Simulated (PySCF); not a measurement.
**NMR shielding calculation, with input and output: C4H7N3O**

- system: C4H7N3O
- method: GIAO LDA/pcSseg-1 NMR shielding, non-relativistic, IEF-PCM benzene (PySCF 2.14.0)

The geometry comes from this level: GFN2-xTB. Figures and captions count atoms from 1; the log counts them from 0 in places.

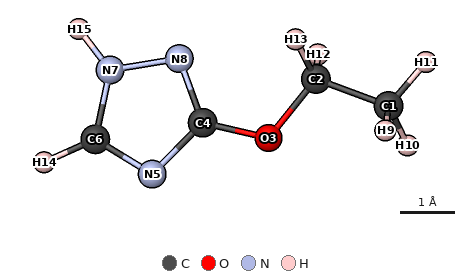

Fig. 1: The structure as given in the input (ball-and-stick view, seen at a tilt; atoms are numbered from 1 in the order of the input).

## Input
```
{"job": {"xc": "LDA", "basis": "pcSseg-1", "solvent": "benzene", "scf": {"guess": "huckel"}, "kind": "nmr", "pop": false}, "charge": 0, "multiplicity": 1}
C     -2.764912     0.026395    -0.429642
C     -1.382615     0.343293     0.112223
O     -0.443951    -0.491475    -0.557773
C      0.814360    -0.328114    -0.191639
N      1.809229    -1.060734    -0.751914
C      2.884280    -0.625063    -0.147351
N      2.566534     0.328758     0.741969
N      1.231503     0.529312     0.722407
H     -2.795912     0.212335    -1.499552
H     -3.002218    -1.019030    -0.253390
H     -3.504789     0.649909     0.063782
H     -1.324918     0.155531     1.191266
H     -1.117746     1.393464    -0.060766
H      3.880401    -0.972166    -0.327679
H      3.146341     0.865577     1.366145
```

The first line tells a small driver script what to run in PySCF; the rest is the geometry in Å.

Hardware: 1 CPU thread, shared host.

Run as:
```bash
OMP_NUM_THREADS=1 python <driver script> task.json out
```

## Log
```
final grid: 126624 points
cycle   1  E = -384.7889408823  dE =  4.150e+00  |g| = 6.239e+00  |ddm| = 6.526e+00
cycle   2  E = -370.8080711579  dE =  1.398e+01  |g| = 8.239e+00  |ddm| = 2.485e+01
cycle   3  E = -391.1633141220  dE = -2.036e+01  |g| = 2.711e+00  |ddm| = 2.451e+01
cycle   4  E = -391.2857517256  dE = -1.224e-01  |g| = 2.537e+00  |ddm| = 3.808e+00
cycle   5  E = -392.6201553091  dE = -1.334e+00  |g| = 9.064e-01  |ddm| = 2.248e+00
cycle   6  E = -392.7187964714  dE = -9.864e-02  |g| = 6.185e-01  |ddm| = 1.086e+00
cycle   7  E = -392.7997692071  dE = -8.097e-02  |g| = 1.430e-01  |ddm| = 5.520e-01
cycle   8  E = -392.8035676931  dE = -3.798e-03  |g| = 5.480e-02  |ddm| = 1.277e-01
cycle   9  E = -392.8040220411  dE = -4.543e-04  |g| = 2.445e-02  |ddm| = 4.607e-02
cycle  10  E = -392.8041478959  dE = -1.259e-04  |g| = 3.333e-03  |ddm| = 2.066e-02
cycle  11  E = -392.8041493097  dE = -1.414e-06  |g| = 2.017e-03  |ddm| = 3.676e-03
cycle  12  E = -392.8041501980  dE = -8.883e-07  |g| = 2.865e-04  |ddm| = 1.555e-03
cycle  13  E = -392.8041502154  dE = -1.740e-08  |g| = 4.177e-05  |ddm| = 2.202e-04
cycle  14  E = -392.8041502157  dE = -3.024e-10  |g| = 1.596e-05  |ddm| = 3.430e-05
converged SCF energy = -392.8041502157

GIAO shielding tensors (ppm)
atom      isotropic    diamagn.    paramagn.     s11        s22        s33       span
  0 C      167.803     247.309     -79.506    151.073    167.563    184.773     33.700
  1 C      111.543     248.254    -136.711     79.792     96.199    158.638     78.846
  2 O      203.723     399.860    -196.136    105.602    244.049    261.520    155.918
  3 C        6.185     248.721    -242.536    -44.622     11.999     51.179     95.801
  4 N        3.128     329.720    -326.593   -156.318    -50.323    216.024    372.341
  5 C       36.896     251.490    -214.594    -25.919     26.046    110.560    136.479
  6 N       47.360     328.293    -280.933    -54.489     80.990    115.579    170.068
  7 N      -10.323     330.609    -340.933   -185.790    -21.786    176.606    362.396
  8 H       29.610      28.596       1.014     25.813     27.673     35.343      9.530
  9 H       29.608      28.592       1.016     25.811     27.669     35.343      9.532
 10 H       29.993      26.982       3.011     25.752     27.402     36.826     11.074
 11 H       26.775      31.855      -5.079     21.922     27.561     30.843      8.921
 12 H       26.774      31.859      -5.085     21.913     27.576     30.833      8.920
 13 H       23.593      27.289      -3.696     20.670     23.735     26.374      5.704
 14 H       21.691      30.408      -8.717     16.651     22.143     26.279      9.628
```

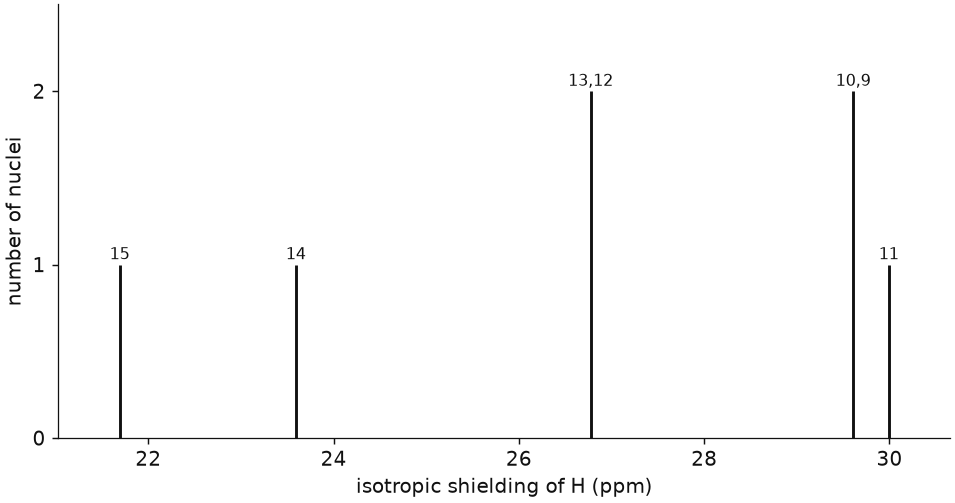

Fig. 2: Isotropic shieldings of the hydrogen nuclei in this fixed geometry, labelled by atom number; shielding grows to the right, so chemical shift grows to the left. The least shielded is H15 (21.7 ppm), the most shielded H11 (30.0 ppm).

## Summary

```tsv
quantity	value
outcome	converged
total energy	−392.804150 hartree
HOMO	−5.93 eV
LUMO	−0.97 eV
dipole moment	3.52 D
isotropic shielding, C	6.2 to 167.8 ppm
isotropic shielding, O	203.7 ppm
isotropic shielding, N	−10.3 to 47.4 ppm
isotropic shielding, H	21.7 to 30.0 ppm
wall time	10 s
peak memory	0.78 GiB
```

Hardware used: one thread of AMD EPYC 7B13. The machine was shared with other jobs.
